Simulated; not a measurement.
# LuSb: what a guessed cell relaxes into, part 2 of 2

Where does this trial cell of LuSb go when cell and atoms are let free?

DFT PBE, scalar-relativistic, plane waves, PAW. The steps go on from the part before.

## (4) Relaxation on the finer mesh

The end of the coarse run is made exact in the group found at a tolerance of 0.06 Å and reduced to its primitive cell.

File input.yaml:

```yaml
crystal:
  lattice:
    - [3.7420225439, 0.0, 0.0]
    - [0.0, 3.7420225439, 0.0]
    - [0.0, 0.0, 3.7420225439]
  atoms:
    - { symbol: Lu, position: [0.5, 0.5, 0.5] }
    - { symbol: Sb, position: [0.0, 0.0, 0.0] }
basis:
  ecutwfc: 420
kpoints:
  mp_grid: { grid: [14, 14, 14] }
hamiltonian:
  xc: pbe
scf:
  occupations: { method: gaussian, width: 0.1 }
output:
  forces: true
  stress: true
  eigenvalues: true
  write_density: true
  write_potential: true
  elf: true
  volumetric_format: npy
relax:
  adjacent_minimum: "off"
  f_tol: 0.01
  max_steps: 80
  cell: { stress_tol: 0.05 }
```

Run with:

```console
dft run input.yaml --threads 1 --pin off --max-ram 2560MiB --backend cpu --events-out ev --progress --plain --runs-dir out
```

Output, cut to the lines that bear on the results:

```text
Warning: RAYON_NUM_THREADS=1 ignored (pool sized by the plan → 1); use --threads N
[...]
Pseudopotentials: kind: paw
Pseudopotential: Lu, paw, valence charge 25, recommended cutoff 420 eV (normal), Lu.paw
Pseudopotential: Sb, paw, valence charge 15, recommended cutoff 420 eV (normal), Sb.paw
Functional definition: PBE
[...]
Crystal: 2 atoms, lattice volume = 52.399 Å³
Basis set: ecut = 420 eV, 1021 PW (Γ), exchange–correlation on 54×54×54 points (8 copies of the dense FFT grid, shifted against one another)
Bands: 24, of which v1, the nominal top of the filled ones, is band 20 counted from 1 (19 counted from 0)
Symmetry: 48 space group operations
Space group: Pm-3m (ITA 221), of the structure as read, at distance tolerance 3.7e-5 Å
k-points: 120 of 2744
[...]
SCF iter   1: F=—  HF=-21218.228264 eV  |F-HF|=—  |Δ(HF+E_count)|=         —  Δρ=5.33e-3  dr2=2.80e-2  ethr=1.77e-3  ⟨swp⟩=5.3  Hψ=13319  notcnv=0
[...]
--- Forces (eV/Å), atoms counted from 1 ---
  atom   1  Lu     0.00000000     0.00000000     0.00000000
  atom   2  Sb     0.00000000     0.00000000    -0.00000000
[...]
--- Stress (GPa, compression-positive) ---
        0.036970      -0.000000       0.000000
       -0.000000       0.036970      -0.000000
       -0.000000      -0.000000       0.036970
  P = ⅓ Tr σ = 0.0370 GPa (0.370 kbar)
--- Band table (eV; the first three rows and the last of 120) ---
[... band rows left out ...]
[...]
--- Relaxed structure (2 steps of the walk, 2 accepted, 1 SCFs on fresh bases) ---
  F+E_penalty+E_count = -21218.21889283 eV   max|allowed force component| = 7.297e-30 eV/Å   (the final SCF, on the basis selected at the relaxed cell)
  cell:  # Å, volume = 52.3109 Å³
    - [3.739934126925277, 9.62964972193618e-35, 0.0]
    - [9.62964972193618e-35, 3.739934126925277, -3.209883240645393e-35]
    - [-9.62964972193618e-35, -3.209883240645393e-35, 3.739934126925277]
  atoms:
    - { symbol: Lu, position: [0.5, 0.5, 0.5] }
    - { symbol: Sb, position: [-2.1444841679788475e-36, 8.376891281167373e-38, 6.701513024933898e-38] }
```

Wall time 33 s (1 thread of Arm Neoverse V2, shared host); peak memory 0.43 GiB.

Relaxation path:

```
step  E - E(step 1) (eV/cell)  largest force component (eV/Å)  pressure (GPa)  volume (Å³)
   1                   0.0000                          0.0000           -0.07        52.40
   2                   0.0000                          0.0000            0.04        52.31
   3                   0.0000                          0.0000            0.04        52.31
```

Step 1 is the start. Step 3 repeats the geometry before it on a plane-wave basis chosen anew for that cell, so its energy need not be comparable with the rows above.

|  | before | after | change |
| --- | --- | --- | --- |
| a (Å) | 3.742 | 3.740 | -0.1 % |
| b (Å) | 3.742 | 3.740 | -0.1 % |
| c (Å) | 3.742 | 3.740 | -0.1 % |
| volume (Å³/atom) | 26.20 | 26.16 | -0.2 % |
| shortest distance (Å) | 3.241 | 3.239 | -0.1 % |
| space group (0.01 Å) | Pm-3m | Pm-3m | same |

The run keeps the 48 symmetry operations of the start, so it could not have lowered the symmetry.

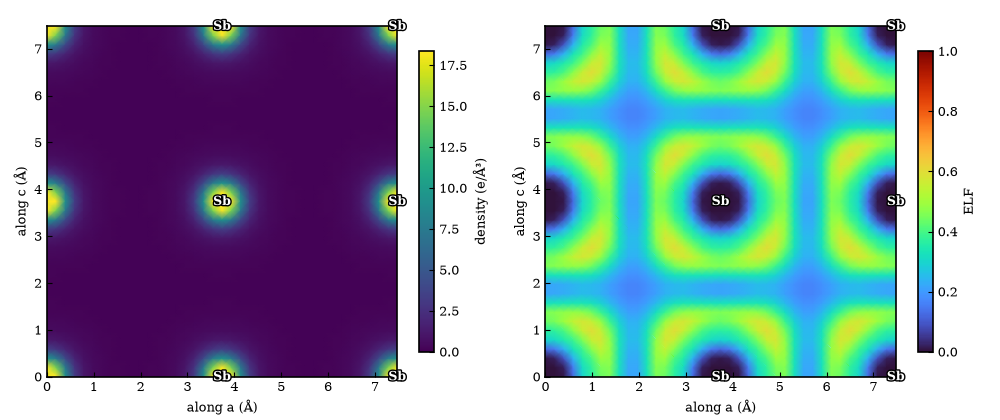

Density (left) and ELF (right) in a lattice plane of the grid's cell (edges 3.74 and 3.74 Å, at 0.000 of the third edge), which holds Sb. Only atoms in the plane are labelled; the density scale stops at 18.36 e/Å³. Both are smooth fields of the valence electrons: close to the nuclei they are not physical.

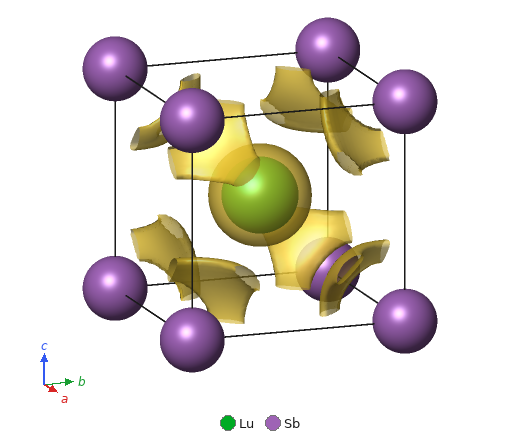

Surface of ELF = 0.57, drawn in one cell.

The highest ELF values outside the cores: 0.63 on the Sb–Lu line, 1.4 Å from Sb.

## (5) Summary of results

The summary covers parts 1 to 2. Changes of volume or cell count from the first structure of part 1.

| quantity | value |
| --- | --- |
| symmetry at the end (tolerance 0.05 Å) | space group Pm-3m (No. 221) |
| conventional cell | a = 3.740 Å, b = 3.740 Å, c = 3.740 Å, α = 90.00°, β = 90.00°, γ = 90.00° |
| volume | 26.16 Å³/atom |
| energy over the elements | -0.65 eV/atom |
| gap on the mesh | none (metal) |

**Reading.** The space group Pm-3m (No. 221) is kept, and the volume per atom shrinks by 17.2 % from the first guess. It lies below the elements, which doesn't yet make it stable: competing phases were not computed in this session. No finished test with a distortion of lower symmetry is shown, so the end may be a saddle point. The runs treat Lu, Sb without spin-orbit coupling.
